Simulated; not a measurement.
Yb2Mo2O7: geometry relaxation (part 1 of 4)

The run: geometry relaxation of Yb2Mo2O7 (Fd-3m, 22 atoms in the cell). Method and program: DFT PBE, scalar-relativistic, plane waves, PAW, spin-polarised.

Figures and captions count atoms from 1; the log counts them from 0 in places.

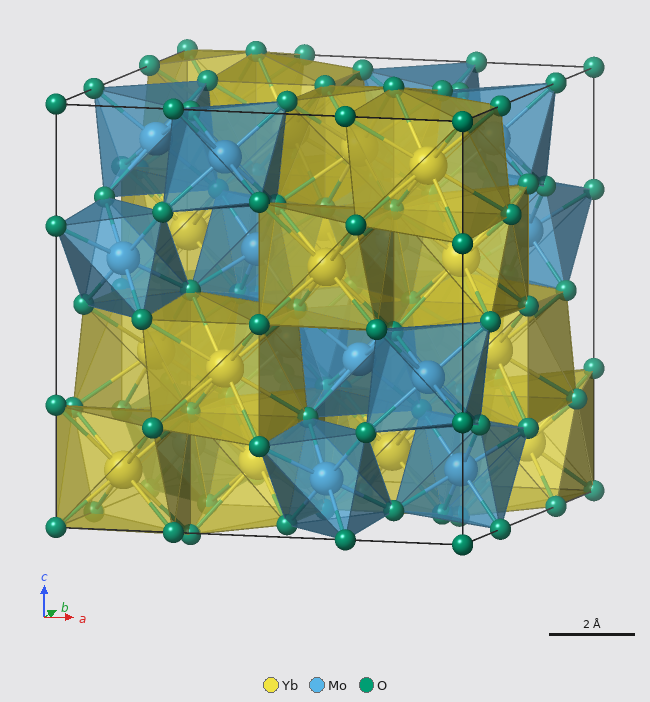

Fig. 1: The input geometry (polyhedral view of the cell 4 times as large as that of the calculation, set on its symmetry axes, seen slightly off an axis; polyhedra are completed across the faces of the cell). An atom can appear more than once, as a periodic image.

**Input**
```yaml
crystal:
  lattice:
    - [0.0, 5.073, 5.073]
    - [5.073, 0.0, 5.073]
    - [5.073, 5.073, 0.0]
  atoms:
    - { symbol: Yb, position: [0.125, 0.125, 0.125] }
    - { symbol: Yb, position: [0.625, 0.125, 0.125] }
    - { symbol: Yb, position: [0.125, 0.125, 0.625] }
    - { symbol: Yb, position: [0.125, 0.625, 0.125] }
    - { symbol: Mo, position: [0.625, 0.625, 0.625], spin: 1.0 }
    - { symbol: Mo, position: [0.125, 0.625, 0.625], spin: 1.0 }
    - { symbol: Mo, position: [0.625, 0.625, 0.125], spin: 1.0 }
    - { symbol: Mo, position: [0.625, 0.125, 0.625], spin: 1.0 }
    - { symbol: O, position: [0.0, 0.0, 0.0] }
    - { symbol: O, position: [0.25, 0.25, 0.25] }
    - { symbol: O, position: [0.28853322, 0.28853322, 0.71146678] }
    - { symbol: O, position: [0.53853322, 0.53853322, 0.96146678] }
    - { symbol: O, position: [0.71146678, 0.28853322, 0.71146678] }
    - { symbol: O, position: [0.71146678, 0.28853322, 0.28853322] }
    - { symbol: O, position: [0.28853322, 0.71146678, 0.71146678] }
    - { symbol: O, position: [0.28853322, 0.71146678, 0.28853322] }
    - { symbol: O, position: [0.71146678, 0.71146678, 0.28853322] }
    - { symbol: O, position: [0.96146678, 0.53853322, 0.53853322] }
    - { symbol: O, position: [0.53853322, 0.96146678, 0.96146678] }
    - { symbol: O, position: [0.96146678, 0.96146678, 0.53853322] }
    - { symbol: O, position: [0.96146678, 0.53853322, 0.96146678] }
    - { symbol: O, position: [0.53853322, 0.96146678, 0.53853322] }
basis:
  ecutwfc: 420
  ecutrho_ratio: 4
kpoints:
  mp_grid: { grid: [4, 4, 4] }
hamiltonian:
  xc: pbe
scf:
  occupations: { method: gaussian, width: 0.05 }
output:
  forces: true
  stress: true
  eigenvalues: true
  populations: true
magnetization:
  spin_polarized: true
relax:
  f_tol: 0.01
  max_steps: 60
  cell: { stress_tol: 0.04 }
```

Run on 4 threads of Intel Xeon @ 2.50GHz (Skylake/Cascade Lake), 64 GiB of memory available, shared host.

Run as:
```bash
dft run input.yaml --threads 4 --pin off --max-ram 10240MiB --backend cpu --events-out ev --progress --plain --runs-dir out
```

**Log**
```
Yb: projections on atomic orbitals take those of the free atom [Kr 4d10] 4f14 5s2 5p6 5d0 6s2, of charge +0.00 (hamiltonian.pseudopotentials.projection_atoms); the dataset's partial waves leave at most 1.5e-4 of an orbital's norm unspanned inside its sphere
Engine: dft, x86_64-unknown-linux-gnu
Pseudopotentials: kind: paw
Pseudopotential: Yb, paw, valence charge 24, recommended cutoff 420 eV (normal), Yb.paw
Pseudopotential: Mo, paw, valence charge 14, recommended cutoff 420 eV (normal), Mo.paw
Pseudopotential: O, paw, valence charge 6, recommended cutoff 420 eV (normal), O.paw
Functional definition: PBE
  parameter kappa = 0.804
  parameter beta = 0.06672455060314922
  exchange = pbe_x(kappa = kappa, mu = beta*pi^2/3)
  correlation = pbe_c(beta = beta)
Crystal: 22 atoms, lattice volume = 261.111 Å³
Basis set: ecut = 420 eV, 5029 PW (Γ), exchange–correlation on 96×96×96 points (8 copies of the dense FFT grid, shifted against one another)
Bands: 144, of which v1, the nominal top of the filled ones, is band 118 counted from 1 (117 counted from 0)
Symmetry: 48 space group operations
Space group: Fd-3m (ITA 227), of the structure as read, at distance tolerance 6.4e-5 Å
Magnetic group: BNS 227.128 (UNI 1630), of the structure as read, at distance tolerance 6.4e-5 Å
k-points: 8 of 64
Non-local potential: Yb, projectors of the file, l = 0: 3, l = 1: 2, l = 2: 2, l = 3: 3
Non-local potential: Mo, projectors of the file, l = 0: 3, l = 1: 2, l = 2: 2, l = 3: 1
Non-local potential: O, projectors of the file, l = 0: 2, l = 1: 2, l = 2: 1
PAW form: soft (Blöchl's): semilocal exchange-correlation on the pseudo side does not see the compensation charge
PAW one-centre angular grid: Yb, 590 points (default); XC on 64 Gauss nodes
PAW one-centre angular grid: Mo, 590 points (default); XC on 64 Gauss nodes
PAW one-centre angular grid: O, 110 points (default); XC on 64 Gauss nodes
Initial density: superposition of atomic densities (chi_scale 0.1, normalization cell, long waves kept (reshape's long-wave potential 0.47 eV rms))
Starting moments: Σ|m| = 4 μB on 4 of 22 sites
Initial wavefunctions: pseudopotential atomic-orbital guess
Functional: x = pbe(κ = 0.804, μ = 0.2195149727645171), c = pbe(β = 0.06672455060314922)
SCF iter   1: F=—  HF=-82977.688476 eV  |F-HF|=—  |Δ(HF+E_count)|=         —  Δρ=1.03e-1 (↑1.03e-1 ↓9.63e-2)  dr2=1.10e2  dr2_m=2.43e-1  M=4.275 μB ∫|m|=4.816 μB  β_m=0.30  ethr=3.10e-3  ⟨swp⟩=6.4  Hψ=9902  notcnv=0
Mixer restart at iter 1: flushing history
preconditioner: auto → Kerker (q_TF=auto, 2.683 Å⁻¹)  [metal: Δε(μ)=0.004 eV  Ē_g=11.434 eV  σ=0.050 eV  W_gap=0.04  n_scr=64 (ndim 8)  ℏωp=32.2 eV  f_vac=0.000  D(μ)=21.99/eV (n_scr^D=258)]
spin=Collinear: Kerker preconditioning applied to the charge; magnetization (m = ρ↑ − ρ↓) channel mixes plain (no charge-response kernel on spin).
SCF iter   2: F=—  HF=-82976.817602 eV  |F-HF|=—  |Δ(HF+E_count)|=   8.71e-1  Δρ=7.62e-2 (↑7.62e-2 ↓4.28e-2)  dr2=3.22e1  dr2_m=4.55e0  M=1.989 μB ∫|m|=7.994 μB  β_m=0.37  ethr=3.10e-3  ⟨swp⟩=5.4  Hψ=5710  notcnv=0  defer=258
SCF iter   3: F=—  HF=-82970.447255 eV  |F-HF|=—  |Δ(HF+E_count)|=    6.37e0  Δρ=5.85e-2 (↑5.85e-2 ↓2.38e-2)  dr2=2.14e1  dr2_m=2.32e0  M=2.263 μB ∫|m|=8.764 μB  β_m=0.43  ethr=3.10e-3  ⟨swp⟩=3.7  Hψ=4479  notcnv=0  defer=238
SCF iter   4: F=—  HF=-82967.324287 eV  |F-HF|=—  |Δ(HF+E_count)|=    3.12e0  Δρ=1.77e-2 (↑1.77e-2 ↓1.67e-2)  dr2=6.14e0  dr2_m=2.14e-1  M=3.431 μB ∫|m|=9.642 μB  β_m=0.55  ethr=3.10e-3  ⟨swp⟩=3.2  Hψ=5474  notcnv=0  defer=244
SCF iter   5: F=—  HF=-82965.437080 eV  |F-HF|=—  |Δ(HF+E_count)|=    1.89e0  Δρ=9.32e-3 (↑9.32e-3 ↓8.58e-3)  dr2=2.68e0  dr2_m=5.12e-2  M=3.916 μB ∫|m|=10.300 μB  β_m=0.66  ethr=2.60e-3  ⟨swp⟩=2.8  Hψ=3623  notcnv=0  defer=251
SCF iter   6: F=—  HF=-82965.349726 eV  |F-HF|=—  |Δ(HF+E_count)|=   8.74e-2  Δρ=1.60e-2 (↑1.60e-2 ↓3.36e-3)  dr2=5.98e-1  dr2_m=1.48e-1  M=4.000 μB ∫|m|=9.695 μB  β_m=0.79  ethr=1.14e-3  ⟨swp⟩=2.8  Hψ=4686  notcnv=0  defer=274
SCF iter   7: F=—  HF=-82965.914449 eV  |F-HF|=—  |Δ(HF+E_count)|=         —  Δρ=7.92e-3 (↑7.92e-3 ↓2.18e-3)  dr2=1.71e-1  dr2_m=3.73e-2  M=4.000 μB ∫|m|=9.139 μB  β_m=0.79  ethr=2.53e-4  ⟨swp⟩=3.3  Hψ=5657  notcnv=0  defer=278
Mixer restart at iter 7: flushing history
SCF iter   8: F=—  HF=-82966.161866 eV  |F-HF|=—  |Δ(HF+E_count)|=   2.47e-1  Δρ=2.37e-3 (↑2.37e-3 ↓2.36e-3)  dr2=2.25e-2  dr2_m=8.68e-3  M=4.000 μB ∫|m|=9.019 μB  β_m=0.83  ethr=7.24e-5  ⟨swp⟩=3.3  Hψ=5408  notcnv=0  defer=278
SCF iter   9: F=—  HF=-82966.185432 eV  |F-HF|=—  |Δ(HF+E_count)|=   2.36e-2  Δρ=8.90e-3 (↑8.90e-3 ↓2.28e-3)  dr2=3.29e-1  dr2_m=2.84e-2  M=4.000 μB ∫|m|=8.654 μB  β_m=0.13  ethr=9.52e-6  ⟨swp⟩=3.9  Hψ=6096  notcnv=0  defer=278  recentre
SCF iter  10: F=—  HF=-82966.133968 eV  |F-HF|=—  |Δ(HF+E_count)|=   5.15e-2  Δρ=3.46e-3 (↑3.46e-3 ↓1.23e-3)  dr2=4.28e-2  dr2_m=9.64e-3  M=4.000 μB ∫|m|=8.864 μB  β_m=0.61  ethr=9.52e-6  ⟨swp⟩=3.6  Hψ=5102  notcnv=0  defer=278
SCF iter  11: F=—  HF=-82966.175195 eV  |F-HF|=—  |Δ(HF+E_count)|=   4.12e-2  Δρ=7.78e-4 (↑7.78e-4 ↓6.64e-4)  dr2=1.08e-2  dr2_m=9.57e-5  M=4.000 μB ∫|m|=8.534 μB  β_m=0.63  ethr=9.52e-6  ⟨swp⟩=3.2  Hψ=5370  notcnv=0  defer=276
SCF iter  12: F=—  HF=-82966.176746 eV  |F-HF|=—  |Δ(HF+E_count)|=   1.55e-3  Δρ=3.11e-4 (↑2.96e-4 ↓3.11e-4)  dr2=9.15e-4  dr2_m=9.93e-5  M=4.000 μB ∫|m|=8.628 μB  β_m=0.79  ethr=4.59e-6  ⟨swp⟩=2.0  Hψ=4102  notcnv=0  defer=276
SCF iter  13: F=—  HF=-82966.176967 eV  |F-HF|=—  |Δ(HF+E_count)|=   2.21e-4  Δρ=1.41e-4 (↑1.41e-4 ↓1.11e-4)  dr2=1.48e-4  dr2_m=5.87e-6  M=4.000 μB ∫|m|=8.658 μB  β_m=0.83  ethr=3.88e-7  ⟨swp⟩=2.0  Hψ=4104  notcnv=0  defer=276
SCF iter  14: F=—  HF=-82966.177016 eV  |F-HF|=—  |Δ(HF+E_count)|=   4.86e-5  Δρ=5.49e-5 (↑5.38e-5 ↓5.49e-5)  dr2=4.81e-5  dr2_m=1.89e-7  M=4.000 μB ∫|m|=8.658 μB  β_m=0.91  ethr=6.26e-8  ⟨swp⟩=2.0  Hψ=3790  notcnv=0  defer=276
SCF iter  15: F=—  HF=-82966.175349 eV  |F-HF|=—  |Δ(HF+E_count)|=   1.67e-3  Δρ=3.12e-5 (↑3.12e-5 ↓2.79e-5)  dr2=9.12e-6  dr2_m=1.23e-7  M=4.000 μB ∫|m|=8.656 μB  β_m=0.95  ethr=2.04e-8  ⟨swp⟩=2.1  Hψ=4005  notcnv=0  defer=276
SCF iter  16: F=—  HF=-82970.258996 eV  |F-HF|=—  |Δ(HF+E_count)|=         —  Δρ=6.37e-2 (↑6.37e-2 ↓6.12e-2)  dr2=7.75e-2  dr2_m=9.30e0  M=-6.994 μB ∫|m|=7.013 μB  β_m=1.00  ethr=3.87e-9  ⟨swp⟩=2.1  Hψ=3858  notcnv=0  defer=276
Mixer restart at iter 16: flushing history
SCF iter  17: F=—  HF=-82966.014395 eV  |F-HF|=—  |Δ(HF+E_count)|=    4.24e0  Δρ=9.62e-3 (↑8.64e-3 ↓9.62e-3)  dr2=1.30e-2  dr2_m=1.94e-1  M=-8.161 μB ∫|m|=8.195 μB  β_m=0.95  ethr=2.12e-5  ⟨swp⟩=4.6  Hψ=6856  notcnv=0  defer=250
SCF iter  18: F=—  HF=-82966.148446 eV  |F-HF|=—  |Δ(HF+E_count)|=   1.34e-1  Δρ=4.84e-3 (↑3.45e-3 ↓4.84e-3)  dr2=5.60e-2  dr2_m=2.35e-2  M=-8.314 μB ∫|m|=8.374 μB  β_m=0.96  ethr=5.53e-6  ⟨swp⟩=4.3  Hψ=6705  notcnv=0  defer=260
SCF iter  19: F=—  HF=-82966.238519 eV  |F-HF|=—  |Δ(HF+E_count)|=   9.01e-2  Δρ=6.86e-3 (↑6.86e-3 ↓4.31e-3)  dr2=2.03e-1  dr2_m=1.90e-2  M=-8.636 μB ∫|m|=8.700 μB  β_m=0.68  ethr=5.53e-6  ⟨swp⟩=4.6  Hψ=6250  notcnv=0  defer=260  recentre
SCF iter  20: F=—  HF=-82966.125678 eV  |F-HF|=—  |Δ(HF+E_count)|=   1.13e-1  Δρ=1.25e-3 (↑9.69e-4 ↓1.25e-3)  dr2=5.13e-3  dr2_m=1.48e-3  M=-8.528 μB ∫|m|=8.602 μB  β_m=0.84  ethr=5.53e-6  ⟨swp⟩=4.3  Hψ=6590  notcnv=0  defer=270
SCF iter  21: F=—  HF=-82966.127806 eV  |F-HF|=—  |Δ(HF+E_count)|=   2.13e-3  Δρ=9.16e-4 (↑9.16e-4 ↓6.41e-4)  dr2=5.56e-3  dr2_m=4.24e-4  M=-8.571 μB ∫|m|=8.642 μB  β_m=0.82  ethr=2.17e-6  ⟨swp⟩=2.1  Hψ=4081  notcnv=0  defer=272
SCF iter  22: F=—  HF=-82966.127541 eV  |F-HF|=—  |Δ(HF+E_count)|=   2.65e-4  Δρ=3.69e-4 (↑3.69e-4 ↓2.98e-4)  dr2=1.73e-3  dr2_m=1.10e-4  M=-8.590 μB ∫|m|=8.662 μB  β_m=0.91  ethr=2.17e-6  ⟨swp⟩=2.0  Hψ=4072  notcnv=0  defer=273
SCF iter  23: F=—  HF=-82966.127148 eV  |F-HF|=—  |Δ(HF+E_count)|=         —  Δρ=2.34e-4 (↑2.23e-4 ↓2.34e-4)  dr2=2.29e-4  dr2_m=6.25e-5  M=-8.584 μB ∫|m|=8.657 μB  ethr=7.31e-7  ⟨swp⟩=2.0  Hψ=4162  notcnv=0  defer=273
Mixer restart at iter 23: flushing history
SCF iter  24: F=—  HF=-82966.175354 eV  |F-HF|=—  |Δ(HF+E_count)|=         —  Δρ=9.18e-6 (↑9.18e-6 ↓6.13e-6)  dr2=5.09e-7  dr2_m=4.53e-8  M=4.000 μB ∫|m|=8.656 μB  β_m=0.91  ethr=3.87e-9  ⟨swp⟩=5.4  Hψ=6707  notcnv=0  defer=218
SCF iter  25: F=—  HF=-82966.175355 eV  |F-HF|=—  |Δ(HF+E_count)|=   5.72e-7  Δρ=7.52e-6 (↑7.52e-6 ↓3.37e-6)  dr2=3.51e-7  dr2_m=2.47e-8  M=4.000 μB ∫|m|=8.656 μB  β_m=0.96  ethr=2.16e-10  ⟨swp⟩=2.0  Hψ=4315  notcnv=0  defer=223
SCF iter  26: F=—  HF=-82966.175355 eV  |F-HF|=—  |Δ(HF+E_count)|=   3.29e-7  Δρ=3.34e-6 (↑2.99e-6 ↓3.34e-6)  dr2=1.45e-7  dr2_m=3.06e-9  M=4.000 μB ∫|m|=8.656 μB  β_m=0.96  ethr=1.49e-10  ⟨swp⟩=2.9  Hψ=4281  notcnv=0  defer=223
SCF iter  27: F=—  HF=-82966.175355 eV  |F-HF|=—  |Δ(HF+E_count)|=   9.11e-8  Δρ=5.60e-6 (↑5.60e-6 ↓2.51e-6)  dr2=2.55e-7  dr2_m=6.83e-9  M=4.000 μB ∫|m|=8.657 μB  β_m=0.76  ethr=6.13e-11  ⟨swp⟩=3.0  Hψ=4489  notcnv=0  defer=223
SCF iter  28: F=—  HF=-82966.175355 eV  |F-HF|=—  |Δ(HF+E_count)|=   6.48e-8  Δρ=2.18e-6 (↑2.18e-6 ↓1.61e-6)  dr2=5.77e-8  dr2_m=3.42e-10  M=4.000 μB ∫|m|=8.657 μB  β_m=0.72  ethr=6.13e-11  ⟨swp⟩=2.1  Hψ=4146  notcnv=0  defer=223
SCF iter  29: F=—  HF=-82966.175355 eV  |F-HF|=—  |Δ(HF+E_count)|=   1.79e-8  Δρ=5.66e-7 (↑5.66e-7 ↓5.36e-7)  dr2=8.42e-9  dr2_m=2.39e-10  M=4.000 μB ∫|m|=8.657 μB  β_m=0.86  ethr=2.45e-11  ⟨swp⟩=2.1  Hψ=4046  notcnv=0  defer=223
SCF iter  30: F=—  HF=-82966.175355 eV  |F-HF|=—  |Δ(HF+E_count)|=   2.85e-9  Δρ=9.27e-7 (↑9.27e-7 ↓3.00e-7)  dr2=2.87e-9  dr2_m=4.20e-10  M=4.000 μB ∫|m|=8.657 μB  β_m=0.93  ethr=3.57e-12  ⟨swp⟩=2.0  Hψ=4053  notcnv=0  defer=223
SCF iter  31: F=—  HF=-82966.175355 eV  |F-HF|=—  |Δ(HF+E_count)|=   2.49e-9  Δρ=4.31e-7 (↑4.31e-7 ↓1.67e-7)  dr2=8.14e-10  dr2_m=8.03e-11  M=4.000 μB ∫|m|=8.657 μB  β_m=0.96  ethr=1.22e-12  ⟨swp⟩=2.2  Hψ=4172  notcnv=0  defer=223
SCF iter  32: F=-82966.175355 eV  HF=-82966.175355 eV  |F-HF|=1.03e-8  |Δ(HF+E_count)|=  6.98e-10  Δρ=1.51e-6 (↑1.51e-6 ↓1.59e-7)  dr2=9.09e-9  dr2_m=1.27e-9  M=4.000 μB ∫|m|=8.656 μB  ethr=1.00e-12  ⟨swp⟩=12.1  Hψ=14271  notcnv=0
SCF 1 converged in 32 iterations: F = -82966.175355 eV  dr2 = 9.09e-9
  greatest PAW one-centre occupation: 0.999 electrons in one spin orbital (limit 2), on the Mo atom at site 7 (counted from 0), in its partial waves of l = 0
relax step   1: F+E_penalty+E_count = -82966.17535493 eV  Δ(F+E_penalty+E_count) = +0.000e0 eV  max|allowed force component| = 6.245e-1 eV/Å  Δτ_max = 0.0000 Å  P = +7.842 GPa  Ω = 261.111 Å³  (32 SCF iters, dr2 threshold 1.00e-7 eV, accepted)
Crystal: 22 atoms, lattice volume = 278.066 Å³
Basis set: ecut = 420 eV, 5521 PW (Γ), exchange–correlation on 96×96×96 points (8 copies of the dense FFT grid, shifted against one another)
Initial density: handed on by an earlier stage of this run
Starting moments: Σ|m| = 4 μB on 4 of 22 sites; this step starts from the density that it was given
Initial wavefunctions: those handed on with the density
iter 1 solved again at ethr=3.67e-4 eV; its pass at ethr=3.10e-3 eV (dr2=8.66e-1 eV) is discarded
```

Time and hardware: the PBE cell relaxation behind this (22 atoms in its input) took 4.1 min of wall time on 4 threads of Intel Xeon Platinum 8259CL (Skylake/Cascade Lake). The machine was shared with other jobs. The program was a development build.
